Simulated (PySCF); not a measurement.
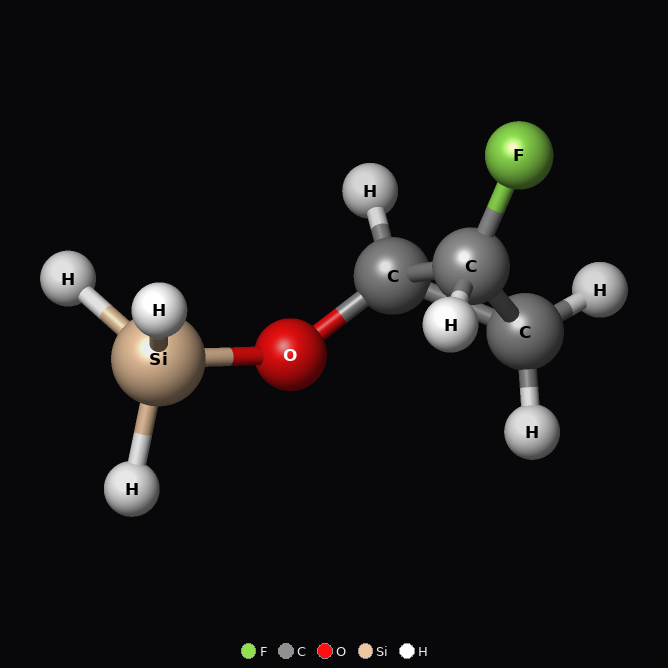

Geometry: a frame of a GFN2-xTB molecular-dynamics simulation, not a minimum. Properties computed with PBE0/pcSseg-1, gas phase (PySCF 2.14.0).

What does the calculation give?

The species is C3H7FOSi (`F[C@@H]1C[C@H]1O[SiH3]`).
- dipole moment: 0.70 D
- HOMO energy (Kohn–Sham orbital): −7.77 eV
- LUMO energy (Kohn–Sham orbital): 0.41 eV
- HOMO–LUMO gap: 8.18 eV

The PBE0/pcSseg-1 NMR shielding run behind this (13 atoms in its input) needed 29 s of wall time on one thread (processor not recorded).
